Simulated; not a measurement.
## The perfect (6,0) C nanotube

Aim: is the (6,0) C nanotube a metal or a semiconductor?

Calculated with an electronic-structure code; DFT PBE, plane waves, PAW; relaxation of a wire's period, in the first sound run; inputs show where later runs differ.

## Step 1: Starting point

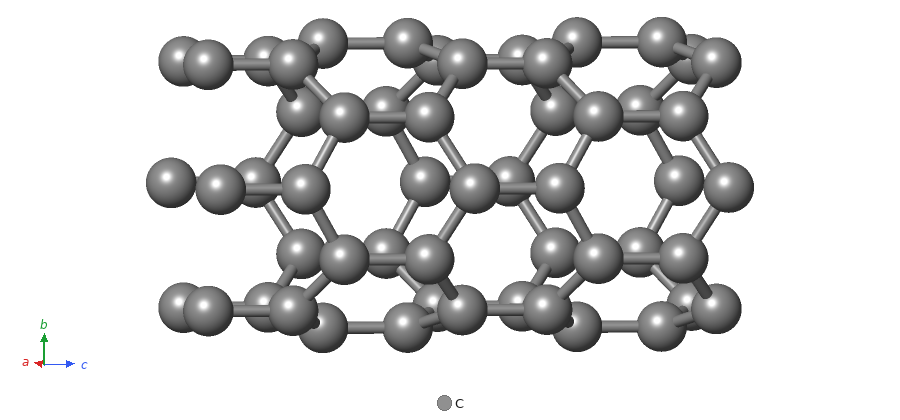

The starting structure, seen from the side, with the c axis across the page (carbon grey). 1×1×2 cells are drawn. Some periodic images of atoms are drawn too.

The cell holds 24 atoms: 24 C. Its edges and angles: a = 11.497 Å, b = 11.497 Å, c = 4.260 Å, α = 90.0°, β = 90.0°, γ = 90.0°. Vacuum lies along a and b. The structure's axis is c.

## Step 2: The relaxed wire

Band widths follow the bond lengths, so the wire is relaxed first. The atoms and the third cell vector are free; the box across stays fixed as vacuum. A Fermi-Dirac smearing is set since the result may be a metal. The pressure printed is a third of the stress's trace over the whole box, vacuum included; only the stress along the axis is relaxed.

Contents of input.yaml:

```yaml
crystal:
  lattice:
    - [11.497, 0.0, 0.0]
    - [0.0, 11.497, 0.0]
    - [0.0, 0.0, 4.26]
  atoms:
    - { symbol: C, position: [0.295729321, 0.500014012, 0.0] }
    - { symbol: C, position: [0.397871666, 0.676929744, 0.0] }
    - { symbol: C, position: [0.397871666, 0.32309828, 0.0] }
    - { symbol: C, position: [0.602156357, 0.676929744, 0.0] }
    - { symbol: C, position: [0.602156357, 0.32309828, 0.0] }
    - { symbol: C, position: [0.704298703, 0.500014012, 0.0] }
    - { symbol: C, position: [0.295729321, 0.500014012, 0.333333333] }
    - { symbol: C, position: [0.397871666, 0.676929744, 0.333333333] }
    - { symbol: C, position: [0.397871666, 0.32309828, 0.333333333] }
    - { symbol: C, position: [0.602156357, 0.676929744, 0.333333333] }
    - { symbol: C, position: [0.602156357, 0.32309828, 0.333333333] }
    - { symbol: C, position: [0.704298703, 0.500014012, 0.333333333] }
    - { symbol: C, position: [0.32309828, 0.602156357, 0.5] }
    - { symbol: C, position: [0.32309828, 0.397871666, 0.5] }
    - { symbol: C, position: [0.500014012, 0.704298703, 0.5] }
    - { symbol: C, position: [0.500014012, 0.295729321, 0.5] }
    - { symbol: C, position: [0.676929744, 0.602156357, 0.5] }
    - { symbol: C, position: [0.676929744, 0.397871666, 0.5] }
    - { symbol: C, position: [0.32309828, 0.602156357, 0.833333333] }
    - { symbol: C, position: [0.32309828, 0.397871666, 0.833333333] }
    - { symbol: C, position: [0.500014012, 0.704298703, 0.833333333] }
    - { symbol: C, position: [0.500014012, 0.295729321, 0.833333333] }
    - { symbol: C, position: [0.676929744, 0.602156357, 0.833333333] }
    - { symbol: C, position: [0.676929744, 0.397871666, 0.833333333] }
kpoints:
  mp_grid: { grid: [1, 1, 19] }
scf:
  occupations: { method: fermi_dirac, width: 0.05 }
hamiltonian:
  xc: pbe
relax:
  cell: { fix: [a, b, alpha, beta, gamma] }
  max_steps: 60
```

Launch:

```sh
$ dft run input.yaml --threads 8 --pin off --max-ram 16384MiB --backend cpu --events-out ev --progress --plain --runs-dir out
```

Numbers of over 12 decimals in the logs are rounded to 6 here.

The program printed:

```text
Engine: dft, x86_64-unknown-linux-gnu
Pseudopotentials: kind: paw
Pseudopotential: C, paw, valence charge 4, recommended cutoff 420 eV (normal), C.paw
Functional definition: PBE
  parameter kappa = 0.804
  parameter beta = 0.066725
  exchange = pbe_x(kappa = kappa, mu = beta*pi^2/3)
  correlation = pbe_c(beta = beta)
Crystal: 24 atoms, lattice volume = 563.091 Å³
Basis set: ecut = 420 eV, 10983 PW (Γ), exchange–correlation on 160×160×60 points (8 copies of the dense FFT grid, shifted against one another)
Bands: 72, of which v1, the nominal top of the filled ones, is band 48 counted from 1 (47 counted from 0)
Symmetry: 16 space group operations
Space group: P42/mmc (ITA 131), of the structure as read, at distance tolerance 8.3e-5 Å
k-points: 10 of 19
Non-local potential: C, projectors of the file, l = 0: 2, l = 1: 2, l = 2: 1
PAW form: soft (Blöchl's): semilocal exchange-correlation on the pseudo side does not see the compensation charge
PAW one-centre angular grid: C, 110 points (default); XC on 64 Gauss nodes
Initial density: superposition of atomic densities (neutral atoms: chi_scale 0, normalization atom), corrected by the library's trained network
Initial wavefunctions: pseudopotential atomic-orbital guess
Functional: x = pbe(κ = 0.804, μ = 0.219515), c = pbe(β = 0.066725)
SCF iter   1: F=—  HF=-6013.457860 eV  |F-HF|=—  |Δ(HF+E_count)|=         —  Δρ=4.71e-3  dr2=6.79e-2  ethr=1.77e-3  ⟨swp⟩=13.9  Hψ=5303  notcnv=0  defer=65
preconditioner: auto → LDOS  [metal: Δε(μ)=0.029 eV  Ē_g=14.179 eV  σ=0.050 eV  W_gap=0.14  n_scr=86 (ndim 8)  ℏωp=15.3 eV  f_vac=0.598  D(μ)=3.11/eV (n_scr^D=8)  β→1.0]
SCF iter   2: F=—  HF=-6013.511096 eV  |F-HF|=—  |Δ(HF+E_count)|=   5.32e-2  Δρ=5.94e-4  dr2=2.53e-3  ethr=7.07e-5  ⟨swp⟩=3.8  Hψ=1677  notcnv=0  defer=156
SCF iter   3: F=—  HF=-6013.511142 eV  |F-HF|=—  |Δ(HF+E_count)|=   4.58e-5  Δρ=1.86e-4  dr2=4.04e-4  ethr=2.63e-6  ⟨swp⟩=2.0  Hψ=1093  notcnv=0  defer=156
SCF iter   4: F=—  HF=-6013.511074 eV  |F-HF|=—  |Δ(HF+E_count)|=   6.77e-5  Δρ=7.90e-5  dr2=4.49e-5  ethr=4.21e-7  ⟨swp⟩=2.0  Hψ=957  notcnv=0  defer=156
SCF iter   5: F=—  HF=-6013.511068 eV  |F-HF|=—  |Δ(HF+E_count)|=   5.61e-6  Δρ=2.08e-5  dr2=2.62e-6  ethr=4.68e-8  ⟨swp⟩=2.0  Hψ=960  notcnv=0  defer=156
SCF iter   6: F=—  HF=-6013.511068 eV  |F-HF|=—  |Δ(HF+E_count)|=   6.77e-7  Δρ=4.14e-6  dr2=1.23e-7  ethr=2.73e-9  ⟨swp⟩=2.0  Hψ=1016  notcnv=0  defer=156
SCF iter   7: F=-6013.511068 eV  HF=-6013.511068 eV  |F-HF|=1.18e-9  |Δ(HF+E_count)|=   2.10e-8  Δρ=4.32e-7  dr2=1.84e-9  ethr=1.04e-10  ⟨swp⟩=4.3  Hψ=2207  notcnv=0
SCF 1 converged in 7 iterations: F = -6013.511068 eV  dr2 = 1.84e-9
  greatest PAW one-centre occupation: 0.678 electrons in one spin orbital (limit 2), on the C atom at site 19 (counted from 0), in its partial waves of l = 0
relax step   1: F+E_penalty+E_count = -6013.51106765 eV  Δ(F+E_penalty+E_count) = +0.000e0 eV  max|allowed force component| = 8.752e-1 eV/Å  Δτ_max = 0.0000 Å  P = +4.575 GPa  Ω = 563.091 Å³  fix = [a, b, alpha, beta, gamma]  reactions: a +5.813, b +5.813 GPa  (7 SCF iters, dr2 threshold 1.00e-7 eV, accepted)
Crystal: 24 atoms, lattice volume = 563.042 Å³
Initial density: handed on by an earlier stage of this run
Initial wavefunctions: those handed on with the density
iter 1 solved again at ethr=6.84e-4 eV; its pass at ethr=3.10e-3 eV (dr2=6.56e-1 eV) is discarded
SCF iter   1: F=—  HF=-6014.231711 eV  |F-HF|=—  |Δ(HF+E_count)|=         —  Δρ=1.12e-2  dr2=6.33e-1  ethr=6.84e-4  ⟨swp⟩=3.1  Hψ=3202  notcnv=0  defer=1
preconditioner: auto → LDOS  [metal: Δε(μ)=0.110 eV  Ē_g=13.847 eV  σ=0.050 eV  W_gap=0.48  n_scr=86 (ndim 8)  ℏωp=15.3 eV  f_vac=0.590  D(μ)=2.50/eV (n_scr^D=8)  β→1.0]
SCF iter   2: F=—  HF=-6014.248140 eV  |F-HF|=—  |Δ(HF+E_count)|=   1.64e-2  Δρ=6.74e-3  dr2=6.90e-1  ethr=6.60e-4  ⟨swp⟩=4.1  Hψ=2162  notcnv=0  defer=64
SCF iter   3: F=—  HF=-6014.045699 eV  |F-HF|=—  |Δ(HF+E_count)|=   2.02e-1  Δρ=7.66e-4  dr2=1.29e-3  ethr=6.60e-4  ⟨swp⟩=2.9  Hψ=1153  notcnv=0  defer=107
SCF iter   4: F=—  HF=-6014.045226 eV  |F-HF|=—  |Δ(HF+E_count)|=   4.73e-4  Δρ=8.06e-5  dr2=1.73e-5  ethr=1.35e-6  ⟨swp⟩=2.4  Hψ=1245  notcnv=0  defer=121
SCF iter   5: F=-6014.045250 eV  HF=-6014.045249 eV  |F-HF|=4.92e-7  |Δ(HF+E_count)|=   2.32e-5  Δρ=1.20e-5  dr2=3.70e-7  ethr=2.50e-9  ⟨swp⟩=5.0  Hψ=2629  notcnv=0
SCF 2 converged in 5 iterations: F = -6014.045250 eV  dr2 = 3.70e-7
  greatest PAW one-centre occupation: 0.672 electrons in one spin orbital (limit 2), on the C atom at site 18 (counted from 0), in its partial waves of l = 0
relax step   2: F+E_penalty+E_count = -6014.04524963 eV  Δ(F+E_penalty+E_count) = -5.342e-1 eV  max|allowed force component| = 6.146e-1 eV/Å  Δτ_max = 0.0456 Å  P = +1.545 GPa  Ω = 563.042 Å³  energy of the carried Pulay correction = +6.452e-5 eV  fix = [a, b, alpha, beta, gamma]  reactions: a +2.039, b +2.039 GPa  (5 SCF iters, dr2 threshold 2.40e-6 eV, accepted)
Crystal: 24 atoms, lattice volume = 563.373 Å³
iter 1 solved again at ethr=1.74e-4 eV; its pass at ethr=3.10e-3 eV (dr2=1.68e-1 eV) is discarded
SCF iter   1: F=—  HF=-6014.198720 eV  |F-HF|=—  |Δ(HF+E_count)|=         —  Δρ=5.67e-3  dr2=1.64e-1  ethr=1.74e-4  ⟨swp⟩=4.8  Hψ=3024  notcnv=0
preconditioner: auto → LDOS  [metal: Δε(μ)=0.094 eV  Ē_g=13.807 eV  σ=0.050 eV  W_gap=0.42  n_scr=86 (ndim 8)  ℏωp=15.3 eV  f_vac=0.586  D(μ)=2.65/eV (n_scr^D=8)  β→1.0]
SCF iter   2: F=—  HF=-6014.196275 eV  |F-HF|=—  |Δ(HF+E_count)|=   2.45e-3  Δρ=3.34e-3  dr2=1.63e-1  ethr=1.70e-4  ⟨swp⟩=4.8  Hψ=1808  notcnv=0
SCF iter   3: F=—  HF=-6014.149043 eV  |F-HF|=—  |Δ(HF+E_count)|=   4.72e-2  Δρ=3.80e-4  dr2=3.75e-4  ethr=1.70e-4  ⟨swp⟩=2.8  Hψ=1329  notcnv=0  defer=29
SCF iter   4: F=—  HF=-6014.148853 eV  |F-HF|=—  |Δ(HF+E_count)|=   1.90e-4  Δρ=4.78e-5  dr2=5.80e-6  ethr=3.90e-7  ⟨swp⟩=2.0  Hψ=1314  notcnv=0  defer=46
SCF iter   5: F=-6014.148860 eV  HF=-6014.148860 eV  |F-HF|=2.66e-7  |Δ(HF+E_count)|=   7.02e-6  Δρ=7.04e-6  dr2=1.20e-7  ethr=2.50e-9  ⟨swp⟩=4.9  Hψ=2359  notcnv=0
SCF 3 converged in 5 iterations: F = -6014.148860 eV  dr2 = 1.20e-7
  greatest PAW one-centre occupation: 0.669 electrons in one spin orbital (limit 2), on the C atom at site 23 (counted from 0), in its partial waves of l = 0
relax step   3: F+E_penalty+E_count = -6014.14886041 eV  Δ(F+E_penalty+E_count) = -1.036e-1 eV  max|allowed force component| = 2.210e-1 eV/Å  Δτ_max = 0.0226 Å  P = +0.079 GPa  Ω = 563.373 Å³  energy of the carried Pulay correction = -3.700e-4 eV  fix = [a, b, alpha, beta, gamma]  reactions: a +0.174, b +0.174 GPa  (5 SCF iters, dr2 threshold 2.40e-6 eV, accepted)
[...]
relax step   4: F+E_penalty+E_count = -6014.15486303 eV  Δ(F+E_penalty+E_count) = -6.003e-3 eV  max|allowed force component| = 1.283e-2 eV/Å  Δτ_max = 0.0027 Å  P = +0.009 GPa  Ω = 563.411 Å³  energy of the carried Pulay correction = -4.189e-4 eV  fix = [a, b, alpha, beta, gamma]  reactions: a -0.007, b -0.007 GPa  (4 SCF iters, dr2 threshold 2.40e-6 eV, accepted)
[...]
relax step   5: F+E_penalty+E_count = -6014.15479566 eV  Δ(F+E_penalty+E_count) = +6.738e-5 eV  max|allowed force component| = 1.831e-3 eV/Å  Δτ_max = 0.0002 Å  P = -0.019 GPa  Ω = 563.478 Å³  energy of the carried Pulay correction = -5.074e-4 eV  fix = [a, b, alpha, beta, gamma]  reactions: a -0.017, b -0.017 GPa  (4 SCF iters, dr2 threshold 1.03e-8 eV, accepted)
Initial wavefunctions: pseudopotential atomic-orbital guess (no wavefunctions were taken with the density)
iter 1 solved again at ethr=3.66e-7 eV; its pass at ethr=3.10e-3 eV (dr2=3.51e-4 eV) is discarded
SCF iter   1: F=—  HF=-6014.155161 eV  |F-HF|=—  |Δ(HF+E_count)|=         —  Δρ=2.51e-6  dr2=6.15e-9  ethr=3.66e-7  ⟨swp⟩=7.2  Hψ=7742  notcnv=0  defer=2
eigensolver tolerance schedule: the retry pair's looser diagonalisation over-reported the residual by 57124.58 of it (diagonalisation noise at an unbounded share of the residual, at the tolerance the schedule requests for it); recorded, not acted on — ethr = c·dr2/N_el stays at c = 1.0e-1
preconditioner: auto → LDOS  [metal: Δε(μ)=0.062 eV  Ē_g=13.853 eV  σ=0.050 eV  W_gap=0.30  n_scr=86 (ndim 8)  ℏωp=15.3 eV  f_vac=0.586  D(μ)=2.92/eV (n_scr^D=8)  β→1.0]
SCF iter   2: F=—  HF=-6014.154991 eV  |F-HF|=—  |Δ(HF+E_count)|=   1.70e-4  Δρ=1.30e-6  dr2=5.62e-9  ethr=6.41e-12  ⟨swp⟩=4.2  Hψ=2150  notcnv=0  defer=1
SCF iter   3: F=—  HF=-6014.154991 eV  |F-HF|=—  |Δ(HF+E_count)|=   3.07e-8  Δρ=5.41e-7  dr2=5.48e-10  ethr=5.85e-12  ⟨swp⟩=2.3  Hψ=1002  notcnv=0  defer=1
SCF iter   4: F=-6014.154991 eV  HF=-6014.154991 eV  |F-HF|=5.28e-10  |Δ(HF+E_count)|=   3.02e-8  Δρ=1.41e-7  dr2=1.76e-10  ethr=1.00e-12  ⟨swp⟩=4.8  Hψ=2221  notcnv=0
SCF 6 converged in 4 iterations: F = -6014.154991 eV  dr2 = 1.76e-10
  greatest PAW one-centre occupation: 0.669 electrons in one spin orbital (limit 2), on the C atom at site 22 (counted from 0), in its partial waves of l = 0
relax step   6: F+E_penalty+E_count = -6014.15499124 eV  Δ(F+E_penalty+E_count) = -1.956e-4 eV  max|allowed force component| = 1.800e-3 eV/Å  Δτ_max = 0.0000 Å  P = -0.014 GPa  Ω = 563.478 Å³  fix = [a, b, alpha, beta, gamma]  reactions: a -0.003, b -0.003 GPa  stress off target by 3.62e-2 GPa on what of the cell is left free  SCF on the basis re-selected at this cell (its energy is not comparable with the rows above)  (4 SCF iters)
basis re-selected at this cell: Δ(F+E_penalty+E_count) = -1.956e-4 eV, ΔP = +0.004 GPa vs the last step (what re-selecting the basis moved, of the pressure what is left beyond the Pulay correction that the steps carried, after the strain that the cell walked since its last selection, with what the two solves' SCF thresholds leave and, on support functions, any second-order correction that the steps lacked; it is no m [...]
SCF converged after 4 iterations
Free energy (F): -6014.154991 eV
Harris-Foulkes:  -6014.154991 eV  (|F-HF|=5.28e-10)
Internal energy: -6014.133886 eV  (E = F + TS)
E sigma→0 (E₀):  -6014.144439 eV
Entropy (-TS):   -0.021105 eV (-0.879 meV/atom)
Fermi energy:    -0.337547 eV
--- Per-component energies (eV) ---
  E_band       = -887.327074
  E_kinetic    = 2172.573202
  E_local      = -19861.978180  (includes V_loc(G=0)·N_el)
  E_nonlocal   = 653.513028
  E_hartree    = 8865.392924
  E_xc         = -1147.784271
  E_vxc        = -1420.762602  (∫ρ·V_xc dr)
  E_paw        = -2382.794853  (= ΣΔE_a)
  E_vpaw       = -161.459813  (= ΣTr[D̂ρ^β])
  E_aug_tail   = 0.000172  (compensation charges beyond the density's cutoff)
  E_ewald      = 5686.944092
  E_smearing   = -0.021105  (= −TS)
  E_closure    = -0.000000  (closes the sum)
  Σ components = -6014.154991   (vs F -6014.154991, Δ=0.00e0)
--- Forces (eV/Å), atoms counted from 1 ---
  atom   1  C      0.00034966     0.00000000     0.00180006
  atom   2  C      0.00012864    -0.00057558     0.00146168
  atom   3  C      0.00012864     0.00057558     0.00146168
  atom   4  C     -0.00012864    -0.00057558     0.00146168
  atom   5  C     -0.00012864     0.00057558     0.00146168
  atom   6  C     -0.00034966     0.00000000     0.00180006
  atom   7  C      0.00034966     0.00000000    -0.00180006
  atom   8  C      0.00012864    -0.00057558    -0.00146168
  atom   9  C      0.00012864     0.00057558    -0.00146168
  atom  10  C     -0.00012864    -0.00057558    -0.00146168
  atom  11  C     -0.00012864     0.00057558    -0.00146168
  atom  12  C     -0.00034966    -0.00000000    -0.00180006
  atom  13  C      0.00057558    -0.00012864     0.00146168
  atom  14  C      0.00057558     0.00012864     0.00146168
  atom  15  C     -0.00000000    -0.00034966     0.00180006
  atom  16  C     -0.00000000     0.00034966     0.00180006
  atom  17  C     -0.00057558    -0.00012864     0.00146168
  atom  18  C     -0.00057558     0.00012864     0.00146168
  atom  19  C      0.00057558    -0.00012864    -0.00146168
  atom  20  C      0.00057558     0.00012864    -0.00146168
  atom  21  C     -0.00000000    -0.00034966    -0.00180006
  atom  22  C     -0.00000000     0.00034966    -0.00180006
  atom  23  C     -0.00057558    -0.00012864    -0.00146168
  atom  24  C     -0.00057558     0.00012864    -0.00146168
  max |Σ_I F_I| component: 1.73e-18 eV/Å
--- Stress (GPa, compression-positive) ---
       -0.003085       0.000000       0.000000
        0.000000      -0.003085       0.000000
        0.000000       0.000000      -0.036167
  P = ⅓ Tr σ = -0.0141 GPa (-0.141 kbar)
--- Relaxed structure (5 steps of the walk, 5 accepted, 1 SCFs on fresh bases) ---
  F+E_penalty+E_count = -6014.15499124 eV   max|allowed force component| = 1.800e-3 eV/Å   (the final SCF, on the basis selected at the relaxed cell)
  cell:  # Å, volume = 563.4781 Å³
    - [11.497, 0.0, 0.0]
    - [0.0, 11.497, 0.0]
    - [0.0, 0.0, 4.262928]
  atoms:
    - { symbol: C, position: [0.289673, 0.500014, 0.00130872] }
    - { symbol: C, position: [0.394845, 0.682171, 0.00129669] }
    - { symbol: C, position: [0.394845, 0.317857, 0.00129669] }
    - { symbol: C, position: [0.605183, 0.682171, 0.00129669] }
    - { symbol: C, position: [0.605183, 0.317857, 0.00129669] }
    - { symbol: C, position: [0.710355, 0.500014, 0.00130872] }
    - { symbol: C, position: [0.289673, 0.500014, 0.332025] }
    - { symbol: C, position: [0.394845, 0.682171, 0.332037] }
    - { symbol: C, position: [0.394845, 0.317857, 0.332037] }
    - { symbol: C, position: [0.605183, 0.682171, 0.332037] }
    - { symbol: C, position: [0.605183, 0.317857, 0.332037] }
    - { symbol: C, position: [0.710355, 0.500014, 0.332025] }
    - { symbol: C, position: [0.317857, 0.605183, 0.501297] }
    - { symbol: C, position: [0.317857, 0.394845, 0.501297] }
    - { symbol: C, position: [0.500014, 0.710355, 0.501309] }
    - { symbol: C, position: [0.500014, 0.289673, 0.501309] }
    - { symbol: C, position: [0.682171, 0.605183, 0.501297] }
    - { symbol: C, position: [0.682171, 0.394845, 0.501297] }
    - { symbol: C, position: [0.317857, 0.605183, 0.832037] }
    - { symbol: C, position: [0.317857, 0.394845, 0.832037] }
    - { symbol: C, position: [0.500014, 0.710355, 0.832025] }
    - { symbol: C, position: [0.500014, 0.289673, 0.832025] }
    - { symbol: C, position: [0.682171, 0.605183, 0.832037] }
    - { symbol: C, position: [0.682171, 0.394845, 0.832037] }
```

Wall time 11 s (8 threads of Intel Xeon Platinum 8559C (Emerald Rapids), shared host); peak memory 2.2 GiB.

Step by step:

| step | energy less that of the first step (eV) | largest force component (eV/Å) | pressure (GPa) | volume (Å³) |
| --- | --- | --- | --- | --- |
| 1 | 0.0000 | 0.8752 | 4.58 | 563.09 |
| 2 | -0.5342 | 0.6146 | 1.54 | 563.04 |
| 3 | -0.6378 | 0.2210 | 0.08 | 563.37 |
| 4 | -0.6438 | 0.0128 | 0.01 | 563.41 |
| 5 | -0.6437 | 0.0018 | -0.02 | 563.48 |
| 6* | -0.6439 | 0.0018 | -0.01 | 563.48 |

Relaxation steps marked * repeat the geometry before them on a plane-wave basis chosen anew for their cell, so energy and pressure can jump there.

Forces are held to the 16 operations that the run works with; a distortion that breaks them can't arise in this run.

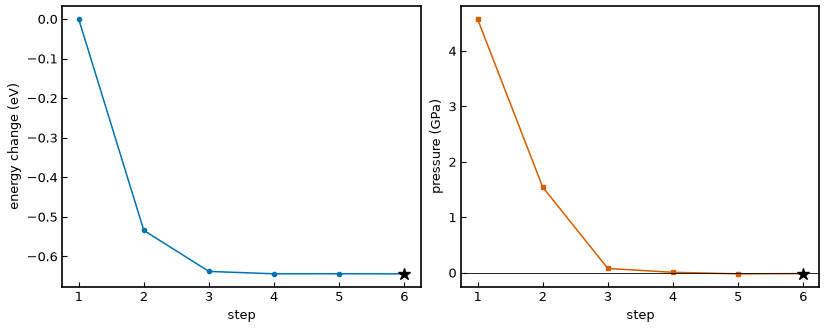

Energy and pressure along the relaxation. Stars mark steps on a basis chosen anew.

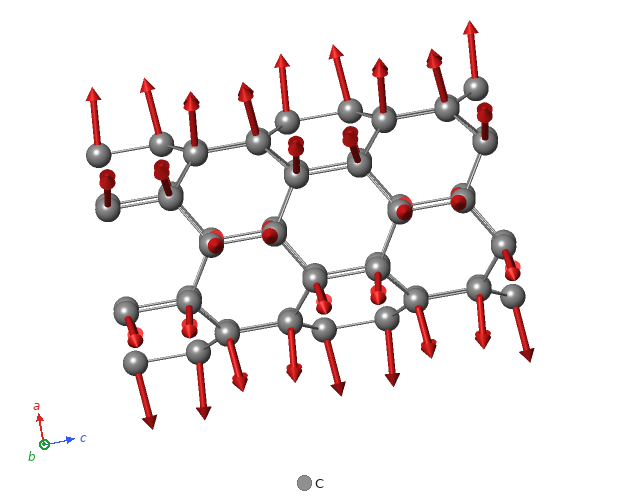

Displacements in the relaxation, exaggerated, measured against the changing cell; the longest in the cell stands for 0.07 Å. 1×1×2 cells are drawn. Some periodic images of atoms are drawn too.

| cell as run | before | after | change |
| --- | --- | --- | --- |
| c (Å) | 4.260 | 4.263 | +0.1 % |

The atoms that moved most (Å, along periodic axes as changes of fractional coordinates times the final cell, across vacuum about the mean position):

| atom | dx | dy | dz | length |
| --- | --- | --- | --- | --- |
| C1 | -0.070 | 0.000 | 0.006 | 0.070 |
| C22 | 0.000 | -0.070 | -0.006 | 0.070 |
| C16 | 0.000 | -0.070 | 0.006 | 0.070 |
| C7 | -0.070 | 0.000 | -0.006 | 0.070 |
| C21 | 0.000 | 0.070 | -0.006 | 0.070 |
| C6 | 0.070 | 0.000 | 0.006 | 0.070 |
| C12 | 0.070 | 0.000 | -0.006 | 0.070 |
| C15 | 0.000 | 0.070 | 0.006 | 0.070 |

Numbers from this step:

* energy at zero smearing: -6014.1444 eV
* cell length along the wire: 4.263 Å

The cell's length comes to 4.263 Å with spin left out.

[end of part 1 of 3]

[Logs are printed without paths, hosts, clocks, repeated set-up lines and the standing remarks that a program may print on its own settings, such as how far it seeks lower states.]

[Hosts, paths, dates, database ids (printed as entryN), source tags and the programs' standing remarks are cut or masked in the printed files.]
